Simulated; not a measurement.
# C$_{9}$H$_{12}$F$_{3}$Os (charge −1): what the fields show

```yaml
atoms:
  - { symbol: C, position_ang: [-2.9710, -1.4622, 0.4150] }
  - { symbol: C, position_ang: [-2.6943, -1.0989, -0.9549] }
  - { symbol: C, position_ang: [0.0708, 0.5377, -0.6763] }
  - { symbol: C, position_ang: [0.6758, 1.5993, -1.2248] }
  - { symbol: C, position_ang: [-1.6232, -1.8215, -1.5855] }
  - { symbol: C, position_ang: [-0.9235, -2.8516, -0.8518] }
  - { symbol: C, position_ang: [-0.1319, -1.7093, 2.0824] }
  - { symbol: C, position_ang: [1.0006, -1.1929, 1.3136] }
  - { symbol: C, position_ang: [-0.4687, -1.1554, 3.4177] }
  - { symbol: F, position_ang: [-0.2141, 0.1715, 3.5803] }
  - { symbol: F, position_ang: [0.2575, -1.7836, 4.4424] }
  - { symbol: F, position_ang: [-1.7803, -1.3523, 3.7811] }
  - { symbol: Os, position_ang: [-0.8131, -0.8416, 0.2160] }
  - { symbol: H, position_ang: [-3.6535, -0.8201, 0.9884] }
  - { symbol: H, position_ang: [-3.0323, -2.5303, 0.6846] }
  - { symbol: H, position_ang: [-3.1736, -0.2539, -1.4705] }
  - { symbol: H, position_ang: [-1.2720, 0.3870, 1.2215] }
  - { symbol: H, position_ang: [1.4182, 1.4736, -2.0306] }
  - { symbol: H, position_ang: [0.4588, 2.6260, -0.8850] }
  - { symbol: H, position_ang: [-1.2709, -1.4872, -2.5742] }
  - { symbol: H, position_ang: [-0.0298, -3.2883, -1.3226] }
  - { symbol: H, position_ang: [-1.4976, -3.5577, -0.2300] }
  - { symbol: H, position_ang: [-0.2815, -2.8019, 2.0970] }
  - { symbol: H, position_ang: [1.6830, -1.9288, 0.8583] }
  - { symbol: H, position_ang: [1.5150, -0.2923, 1.6845] }
```

Geometry: PBE-D3(BJ)/def2-SVPD; core potentials replace the inner electrons of Os.

Method: isolated molecule in a Gaussian basis; Kohn-Sham density functional theory, functional PBE0.

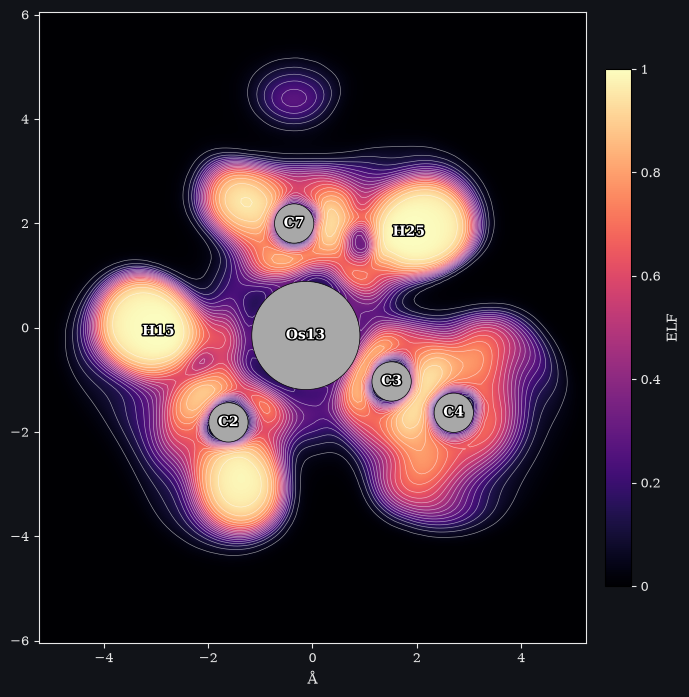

Figure 1. Electron localisation function on the plane of atoms C2, Os13 and C3. Grey discs cover the atomic cores.

Question: Interpret the plot.

Answer: Atoms in the plane: C, Os and H.
C–C (1.34 Å): the ELF peaks at about 0.90 between the atoms: a multiple bond.
C–Os (1.87 Å): the ELF peaks at about 0.85 in the valence shell of C, 0.6 Å from its nucleus, and is about 0.35 at the midpoint.

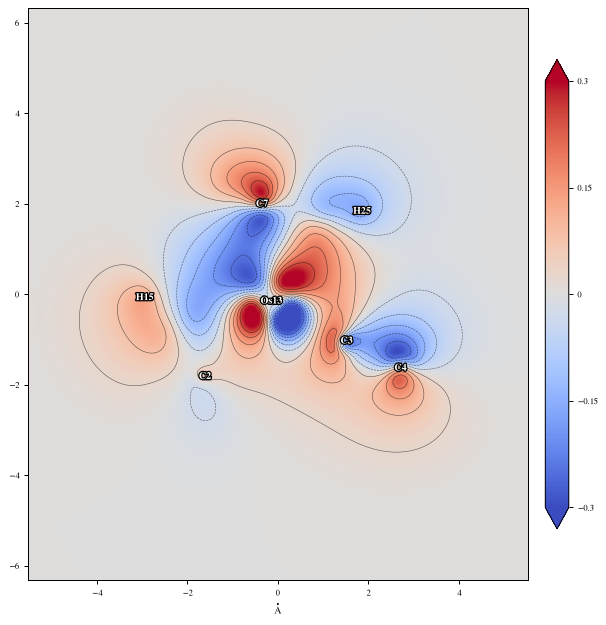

Figure 2. The HOMO−1 on the plane of atoms C2, Os13 and C3 (values in Å⁻³ᐟ²; the overall sign is arbitrary).

Question: Where does this orbital lie, and at what energy?

Answer: It lies mainly on Os13 (about 30 %), C6 (about 10 %), C1 (about 10 %), C7 (about 10 %), C8 (about 5 %) and C3 (about 5 %). Its energy is −1.99 eV.

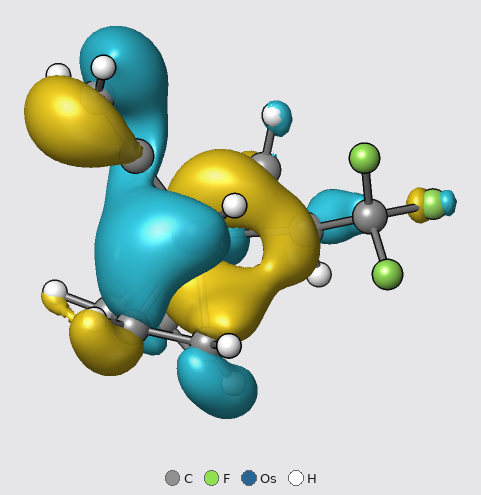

Figure 3. The HOMO at ±0.08 Å⁻³ᐟ² (yellow and cyan are the two phases), seen across its widest extent.

Question: Describe this orbital and give its energy.

Answer: Its weight (Hirshfeld) is mainly on Os13 (about 45 %), C4 (about 15 %) and C3 (about 5 %). Its energy is −1.58 eV.

Run time: the run behind this (25 atoms in its input) took 10 s on 8 threads of Intel Xeon 6975P-C (Granite Rapids). Command: `dft run input.yaml --threads 8 --pin off --max-ram 20880MiB --events-out events.jsonl --progress --plain --runs-dir runs`. The host was shared, and the program was a development build.
